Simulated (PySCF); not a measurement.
**PH3: NMR shifts at several levels of theory**

Aim: compute the NMR shifts of PH3 (`P`) at several levels, and see how far they spread and what each costs.

The runs use PySCF 2.14.0, with density-fitted response routines of our own; the level of theory stands in each step. All values are computed, except where a source is named. Atoms are numbered from 0 throughout.

## (1) The starting structure

4 atoms, charge 0, multiplicity 1; geometry from: GFN2-xTB.

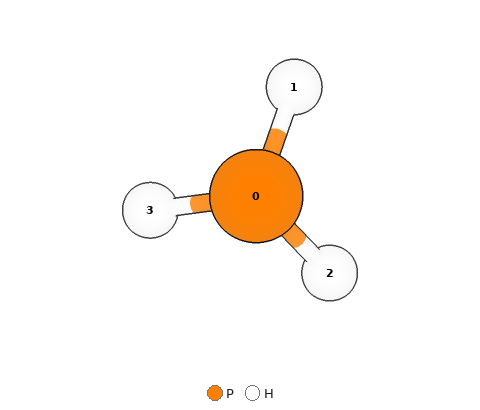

As it starts; phosphorus orange, hydrogen white, atoms numbered.

## (2) NMR shieldings: WP04/STO-3G

The job: settings as JSON, then the geometry in Å.

```
{"job": {"kind": "nmr", "xc": "WP04", "basis": "STO-3G", "pop": false}, "charge": 0, "multiplicity": 1}
P     -0.001477     0.003466     0.570380
H     -0.558658     1.008622    -0.205648
H      1.158342    -0.016325    -0.189555
H     -0.587973    -0.990990    -0.198030
```

With the program's defaults for keys left out, this is: GIAO WP04/STO-3G NMR shielding, non-relativistic, gas phase.

On the command line:

```bash
OMP_NUM_THREADS=1 python probes_run.py task.json out
```

One launch serves the whole session: the jobs run in the order shown.

Output:

```text
coarse grid: 3488 points
cycle   1  E = -342.9886291911  dE = -3.122e-01  |g| = 6.320e-02  |ddm| = 1.961e+00
cycle   2  E = -342.9897853638  dE = -1.156e-03  |g| = 4.715e-02  |ddm| = 2.298e-01
cycle   3  E = -342.9907852905  dE = -9.999e-04  |g| = 1.840e-03  |ddm| = 9.220e-02
cycle   4  E = -342.9907864062  dE = -1.116e-06  |g| = 3.395e-05  |ddm| = 2.719e-03
final grid: 28048 points
cycle   5  E = -342.9718154186  dE = -1.021e-07  |g| = 1.361e-04  |ddm| = 1.213e-03
cycle   6  E = -342.9718154219  dE = -3.283e-09  |g| = 9.430e-05  |ddm| = 4.122e-04
cycle   7  E = -342.9718154258  dE = -3.929e-09  |g| = 5.547e-06  |ddm| = 1.873e-04
cycle   8  E = -342.9718154258  dE = -1.444e-11  |g| = 1.040e-06  |ddm| = 1.306e-05
converged SCF energy = -342.9718154258

GIAO shielding tensors (ppm)
atom      isotropic    diamagn.    paramagn.     s11        s22        s33       span
  0 P      713.498     953.504    -240.006    711.713    711.751    717.029      5.316
  1 H       33.087      32.708       0.379     28.580     30.127     40.554     11.975
  2 H       33.087      32.706       0.381     28.580     30.127     40.554     11.975
  3 H       33.085      32.706       0.379     28.578     30.125     40.552     11.974
```

Run time: 0.2 s. Hardware: 1 thread, shared host.

Shifts follow as δ = σ(reference) − σ, with reference shieldings (ppm) from runs at the same level and on the same kind of geometry: 1H TMS 32.96, 31P PH3 713.5. The references are single molecules in the gas phase, so shifts against H2O, NH3, PH3, H3PO4 or CFCl3 are not on the usual liquid scales and can be off by tens of ppm. This molecule is itself the reference for 31P, where its shift is zero by definition. Atoms listed in one row are averaged.

| atoms | environment | σ (ppm) | δ (ppm) |
| --- | --- | --- | --- |
| H1, H2, H3 | hydrogen on a phosphorus | 33.09 | -0.13 |
| P0 | phosphorus bonded to 3 H | 713.5 | 0.0 |

## (3) Nuclear shieldings: B97-2/STO-3G

The job: settings as JSON, then the geometry in Å.

```
{"job": {"kind": "nmr", "xc": "B97-2", "basis": "STO-3G", "pop": false}, "charge": 0, "multiplicity": 1}
P     -0.001477     0.003466     0.570380
H     -0.558658     1.008622    -0.205648
H      1.158342    -0.016325    -0.189555
H     -0.587973    -0.990990    -0.198030
```

With the program's defaults for keys left out, this is: GIAO B97-2/STO-3G NMR shielding, non-relativistic, gas phase.

Output:

```text
coarse grid: 3488 points
cycle   1  E = -339.3184133081  dE = -3.084e-01  |g| = 7.319e-02  |ddm| = 1.965e+00
cycle   2  E = -339.3201215386  dE = -1.708e-03  |g| = 4.960e-02  |ddm| = 2.412e-01
cycle   3  E = -339.3211792732  dE = -1.058e-03  |g| = 1.247e-03  |ddm| = 9.192e-02
cycle   4  E = -339.3211797092  dE = -4.360e-07  |g| = 3.880e-05  |ddm| = 1.612e-03
final grid: 28048 points
cycle   5  E = -339.3109631311  dE = -1.732e-06  |g| = 3.245e-04  |ddm| = 4.001e-03
cycle   6  E = -339.3109631499  dE = -1.885e-08  |g| = 1.875e-04  |ddm| = 7.913e-04
cycle   7  E = -339.3109631645  dE = -1.459e-08  |g| = 1.551e-05  |ddm| = 3.646e-04
cycle   8  E = -339.3109631646  dE = -1.070e-10  |g| = 7.452e-07  |ddm| = 2.794e-05
converged SCF energy = -339.3109631646

GIAO shielding tensors (ppm)
atom      isotropic    diamagn.    paramagn.     s11        s22        s33       span
  0 P      732.461     953.937    -221.476    729.304    734.020    734.060      4.756
  1 H       32.976      32.565       0.411     28.344     29.810     40.775     12.432
  2 H       32.976      32.563       0.413     28.344     29.810     40.775     12.431
  3 H       32.974      32.563       0.411     28.342     29.808     40.773     12.430
```

Wall time 0.2 s (1 thread, shared host).

This run: δ P0 0.0, H1 0.11 ppm (means over like atoms).

## (4) Nuclear shieldings: BHandHLYP/STO-3G

The job: settings as JSON, then the geometry in Å.

```
{"job": {"kind": "nmr", "xc": "BHandHLYP", "basis": "STO-3G", "pop": false}, "charge": 0, "multiplicity": 1}
P     -0.001477     0.003466     0.570380
H     -0.558658     1.008622    -0.205648
H      1.158342    -0.016325    -0.189555
H     -0.587973    -0.990990    -0.198030
```

Level: GIAO BHandHLYP/STO-3G NMR shielding, non-relativistic, gas phase.

Output:

```text
coarse grid: 3488 points
cycle   1  E = -339.2709726558  dE = -3.523e-01  |g| = 8.363e-02  |ddm| = 1.965e+00
cycle   2  E = -339.2740035456  dE = -3.031e-03  |g| = 3.352e-02  |ddm| = 2.134e-01
cycle   3  E = -339.2744672666  dE = -4.637e-04  |g| = 1.769e-03  |ddm| = 6.253e-02
cycle   4  E = -339.2744696327  dE = -2.366e-06  |g| = 1.999e-04  |ddm| = 6.544e-03
final grid: 28048 points
cycle   5  E = -339.2643811676  dE = -1.385e-07  |g| = 1.798e-04  |ddm| = 1.366e-03
cycle   6  E = -339.2643811800  dE = -1.245e-08  |g| = 7.049e-05  |ddm| = 5.156e-04
cycle   7  E = -339.2643811821  dE = -2.053e-09  |g| = 4.144e-06  |ddm| = 1.216e-04
cycle   8  E = -339.2643811821  dE = -1.398e-11  |g| = 1.543e-07  |ddm| = 2.051e-05
converged SCF energy = -339.2643811821

GIAO shielding tensors (ppm)
atom      isotropic    diamagn.    paramagn.     s11        s22        s33       span
  0 P      747.704     953.501    -205.797    743.363    749.855    749.893      6.530
  1 H       33.271      32.885       0.386     28.617     30.107     41.090     12.474
  2 H       33.271      32.883       0.388     28.616     30.107     41.090     12.473
  3 H       33.269      32.883       0.386     28.615     30.105     41.087     12.472
```

Wall time 0.2 s (1 thread, shared host).

In short: δ P0 0.0, H1 -0.04 ppm (means over like atoms).

## (5) Nuclear shieldings: CAM-B3LYP/STO-3G

The job: settings as JSON, then the geometry in Å.

```
{"job": {"kind": "nmr", "xc": "CAM-B3LYP", "basis": "STO-3G", "pop": false}, "charge": 0, "multiplicity": 1}
P     -0.001477     0.003466     0.570380
H     -0.558658     1.008622    -0.205648
H      1.158342    -0.016325    -0.189555
H     -0.587973    -0.990990    -0.198030
```

Level: GIAO CAM-B3LYP/STO-3G NMR shielding, non-relativistic, gas phase.

Output:

```text
coarse grid: 3488 points
cycle   1  E = -339.2548902227  dE = -3.520e-01  |g| = 8.338e-02  |ddm| = 1.972e+00
cycle   2  E = -339.2579313248  dE = -3.041e-03  |g| = 3.484e-02  |ddm| = 2.174e-01
cycle   3  E = -339.2584087328  dE = -4.774e-04  |g| = 2.066e-03  |ddm| = 6.243e-02
cycle   4  E = -339.2584112356  dE = -2.503e-06  |g| = 1.885e-04  |ddm| = 5.092e-03
final grid: 28048 points
cycle   5  E = -339.2418912872  dE = -1.202e-07  |g| = 1.810e-04  |ddm| = 1.289e-03
cycle   6  E = -339.2418912993  dE = -1.209e-08  |g| = 7.663e-05  |ddm| = 5.196e-04
cycle   7  E = -339.2418913016  dE = -2.347e-09  |g| = 5.106e-06  |ddm| = 1.283e-04
cycle   8  E = -339.2418913017  dE = -2.262e-11  |g| = 2.589e-07  |ddm| = 2.628e-05
converged SCF energy = -339.2418913017

GIAO shielding tensors (ppm)
atom      isotropic    diamagn.    paramagn.     s11        s22        s33       span
  0 P      735.330     953.816    -218.485    732.007    736.972    737.012      5.006
  1 H       33.090      32.692       0.398     28.441     29.932     40.897     12.455
  2 H       33.090      32.690       0.400     28.441     29.932     40.896     12.455
  3 H       33.088      32.690       0.398     28.440     29.930     40.894     12.454
```

It took 0.2 s on 1 thread, shared host.

Key values: δ P0 0.0, H1 0.03 ppm (means over like atoms).

## (6) Nuclear shieldings: wB97X-D/STO-3G

The job: settings as JSON, then the geometry in Å.

```
{"job": {"kind": "nmr", "xc": "wB97X-D", "basis": "STO-3G", "pop": false}, "charge": 0, "multiplicity": 1}
P     -0.001477     0.003466     0.570380
H     -0.558658     1.008622    -0.205648
H      1.158342    -0.016325    -0.189555
H     -0.587973    -0.990990    -0.198030
```

Level: GIAO wB97X-D/STO-3G NMR shielding, non-relativistic, gas phase.

Output:

```text
coarse grid: 3488 points
cycle   1  E = -339.2659415108  dE = -3.706e-01  |g| = 8.867e-02  |ddm| = 1.972e+00
cycle   2  E = -339.2695120223  dE = -3.571e-03  |g| = 3.249e-02  |ddm| = 2.201e-01
cycle   3  E = -339.2699001427  dE = -3.881e-04  |g| = 2.687e-03  |ddm| = 5.531e-02
cycle   4  E = -339.2699040264  dE = -3.884e-06  |g| = 1.916e-04  |ddm| = 5.770e-03
final grid: 28048 points
cycle   5  E = -339.2644919415  dE = -4.125e-06  |g| = 5.910e-04  |ddm| = 4.264e-03
cycle   6  E = -339.2644920533  dE = -1.117e-07  |g| = 2.090e-04  |ddm| = 1.298e-03
cycle   7  E = -339.2644920701  dE = -1.682e-08  |g| = 8.398e-06  |ddm| = 3.553e-04
cycle   8  E = -339.2644920702  dE = -5.281e-11  |g| = 8.690e-07  |ddm| = 2.593e-05
converged SCF energy = -339.2644920702

GIAO shielding tensors (ppm)
atom      isotropic    diamagn.    paramagn.     s11        s22        s33       span
  0 P      734.867     953.910    -219.043    731.300    736.630    736.670      5.370
  1 H       33.041      32.635       0.406     28.397     29.874     40.851     12.454
  2 H       33.041      32.633       0.407     28.397     29.874     40.850     12.454
  3 H       33.038      32.633       0.405     28.395     29.872     40.848     12.453
```

Wall time 0.2 s (1 thread, shared host).

This run: δ P0 0.0, H1 0.09 ppm (means over like atoms).

## (7) Nuclear shieldings: LC-wPBE/STO-3G

The job: settings as JSON, then the geometry in Å.

```
{"job": {"kind": "nmr", "xc": "LC-wPBE", "basis": "STO-3G", "pop": false}, "charge": 0, "multiplicity": 1}
P     -0.001477     0.003466     0.570380
H     -0.558658     1.008622    -0.205648
H      1.158342    -0.016325    -0.189555
H     -0.587973    -0.990990    -0.198030
```

With the program's defaults for keys left out, this is: GIAO LC-wPBE/STO-3G NMR shielding, non-relativistic, gas phase.

Output:

```text
coarse grid: 3488 points
cycle   1  E = -339.1503475225  dE = -3.914e-01  |g| = 9.701e-02  |ddm| = 1.972e+00
cycle   2  E = -339.1546016820  dE = -4.254e-03  |g| = 2.765e-02  |ddm| = 2.122e-01
cycle   3  E = -339.1548721808  dE = -2.705e-04  |g| = 3.400e-03  |ddm| = 4.633e-02
cycle   4  E = -339.1548801886  dE = -8.008e-06  |g| = 4.374e-04  |ddm| = 1.012e-02
final grid: 28048 points
cycle   5  E = -339.1459042809  dE = -5.187e-06  |g| = 8.877e-04  |ddm| = 6.879e-03
cycle   6  E = -339.1459045803  dE = -2.993e-07  |g| = 2.413e-04  |ddm| = 1.791e-03
cycle   7  E = -339.1459046009  dE = -2.064e-08  |g| = 1.347e-05  |ddm| = 3.978e-04
cycle   8  E = -339.1459046011  dE = -1.545e-10  |g| = 1.173e-06  |ddm| = 6.043e-05
converged SCF energy = -339.1459046011

GIAO shielding tensors (ppm)
atom      isotropic    diamagn.    paramagn.     s11        s22        s33       span
  0 P      740.092     954.181    -214.089    734.743    742.747    742.787      8.044
  1 H       32.978      32.581       0.397     28.271     29.764     40.899     12.628
  2 H       32.978      32.579       0.399     28.271     29.764     40.899     12.627
  3 H       32.976      32.580       0.396     28.270     29.763     40.896     12.626
```

Wall time 0.3 s (1 thread, shared host).

In short: δ P0 0.0, H1 0.10 ppm (means over like atoms).

(Continued in part 2 of 2.)
